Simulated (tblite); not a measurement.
## Run report: C5H16BNSi, frequency calculation

C5H16BNSi, computed with GFN2-xTB harmonic vibrations, gas phase (tblite 0.8.0).

It belongs to a series of runs on one base structure; here: H on N replaced by nPr.

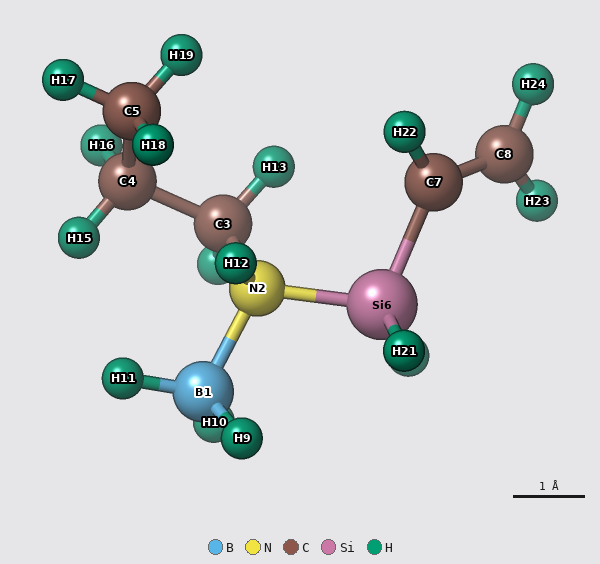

**Figure 1.** The structure as given in the input (ball-and-stick view, seen at a tilt; atoms are numbered from 1 in the order of the input).

## The input
```
{"job": {"kind": "ir", "xc": "GFN2-xTB", "basis": "xTB"}, "charge": 0, "multiplicity": 1}
B     -0.387791    -2.431740     0.067596
N      0.012870    -0.819954     0.130152
C     -0.556717    -0.048875    -0.981568
C     -2.048671     0.226183    -0.816797
C     -2.347166     1.220415     0.300920
Si     1.781250    -0.629264     0.351638
C      2.088079     1.234975     0.372235
C      3.054076     1.851999    -0.291501
H      0.205355    -2.942362     0.970415
H     -0.019415    -2.823107    -0.995826
H     -1.568530    -2.512752     0.211024
H     -0.465015    -0.537062     0.979847
H     -0.028310     0.908491    -1.086132
H     -0.390925    -0.630653    -1.890375
H     -2.558467    -0.717165    -0.622094
H     -2.426978     0.625990    -1.759660
H     -3.413957     1.425940     0.343908
H     -2.048743     0.832136     1.273442
H     -1.825032     2.160696     0.129298
H      2.444372    -1.260810    -0.782833
H      2.095707    -1.185086     1.665845
H      1.444569     1.843041     1.001817
H      3.733765     1.310635    -0.928890
H      3.213938     2.918095    -0.232568
```

The first line tells a small driver script what to run in tblite; the rest is the geometry in Å.

Run on 1 CPU thread, shared host.

Launched with:
```bash
OMP_NUM_THREADS=1 python <driver script> task.json out
```

## Log
```
mode    cm-1     km/mol
  1     -17.7      0.67
  2      39.9      2.91
  3      59.7      6.43
  4      89.8      1.29
  5     125.0      2.47
  6     157.0      2.11
  7     194.4      1.95
  8     240.6      6.96
  9     256.4     13.34
 10     284.9      2.91
 11     319.3      5.15
 12     345.6      7.38
 13     429.3      2.94
 14     444.7     21.20
 15     538.5     89.74
 16     585.2     16.49
 17     604.6     36.23
 18     691.0      9.70
 19     703.8     76.26
 20     724.9    167.41
 21     748.5    387.53
 22     806.2     16.52
 23     858.0     34.53
 24     897.3     24.21
 25     923.3     10.62
 26     926.9     11.07
 27     935.3      8.87
 28     987.0    114.16
 29    1007.9      4.08
 30    1030.5     15.81
 31    1038.9     42.81
 32    1104.5     16.23
 33    1133.9     68.00
 34    1143.4     19.71
 35    1165.5    222.42
 36    1208.3     49.38
 37    1244.9     14.42
 38    1254.7     43.78
 39    1266.3     50.03
 40    1277.0      1.07
 41    1302.2      9.10
 42    1338.8      3.11
 43    1370.2     20.61
 44    1417.8      2.07
 45    1418.5      3.22
 46    1473.2      3.06
 47    1477.8      1.91
 48    1501.5      3.30
 49    1512.1      5.09
 50    1667.1     21.55
 51    2287.2    192.68
 52    2315.7    216.25
 53    2409.1    362.33
 54    2432.1    333.50
 55    2459.9    152.69
 56    2891.2     49.21
 57    2982.5      5.28
 58    2988.5     31.62
 59    2999.6     39.99
 60    3010.4     10.21
 61    3016.8     55.65
 62    3024.2     48.06
 63    3045.8     28.48
 64    3076.5     33.24
 65    3108.0     35.99
 66    3359.5     13.04
```

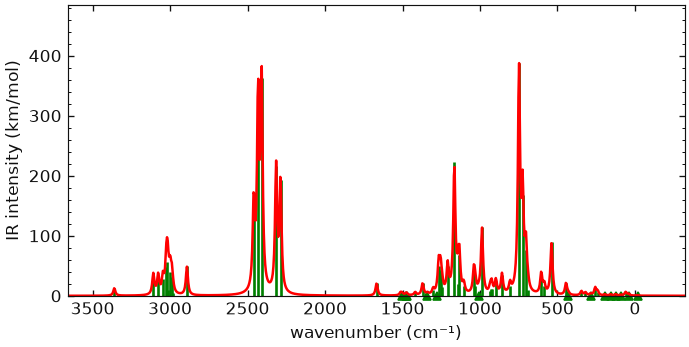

**Figure 2.** Harmonic infrared spectrum, unscaled: sticks (degenerate modes added up, dark ones marked on the axis) with a Lorentzian envelope of 16 cm⁻¹ full width, scaled to the tallest stick; imaginary modes are drawn at negative wavenumbers. 66 modes from 18i to 3360 cm⁻¹, 1 imaginary beyond 8i (18i cm⁻¹): not a clean minimum; so soft a mode can be a shallow saddle, an incomplete relaxation or noise of the force constants. The strongest line is at 748 cm⁻¹ (388 km/mol).

## Summary

| quantity | value |
| --- | --- |
| outcome | converged |
| total energy | −672.9821 eV |
| zero-point energy | 125.3440 kcal/mol |
| wall time | 4.5 s |
| peak memory | 0.18 GiB |

Hardware: one thread of Intel Xeon at 2.5 GHz. The machine was shared with other jobs.
